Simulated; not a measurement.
# What relaxation does to 89SiO₂–11BaO (mol %) glass

An 89SiO₂–11BaO (mol %) glass at 2.66 g/cm³. 165 atoms were held at 4000 K as a melt, then quenched to 300 K at 25 K/ps, with the pair potential of Pedone and co-workers (2006). After that the atoms were relaxed with RPBE in the fixed cell. At this density RPBE finds a pressure of 1.8 GPa: the cell would rather grow. The plots compare the cell that the potential left with the relaxed one, as smoothed shares.

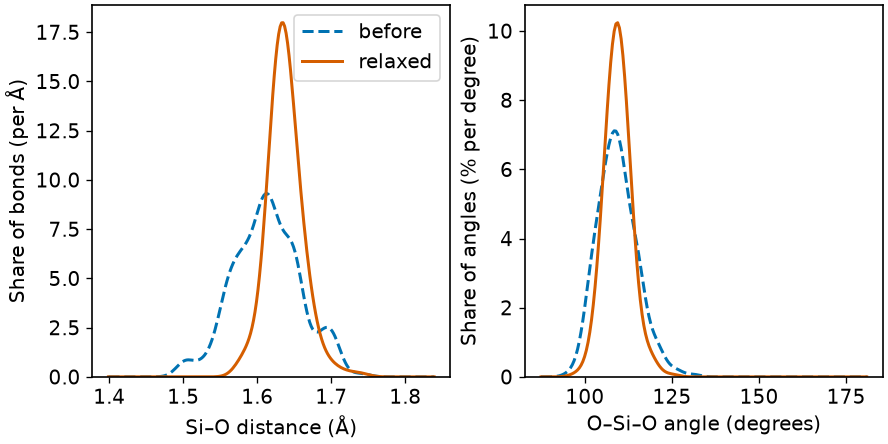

The mean Si–O bond goes from 1.613 to 1.638 Å, and its spread from 0.045 to 0.023 Å. The O–Si–O angles average 109.4° before and 109.4° after, with standard deviations of 5.6° and 3.7°. The relaxation frees 87 meV per atom; the start was a snapshot at 300 K, so about 39 meV of it is heat, and part of the first spread is thermal motion. No Si atom changes its number of O neighbours.

Values given without a source come from calculations.

Measured cost of the runs behind these results (RPBE, Ba2Si17O36, 165 atoms, k-mesh 1×1×1, cutoff 420 eV), all on 4 threads of Arm Neoverse V1, shared host:

| run | wall time |
| --- | --- |
| SCF and DOS | 94 s |
| relaxation of atoms | 12 min |
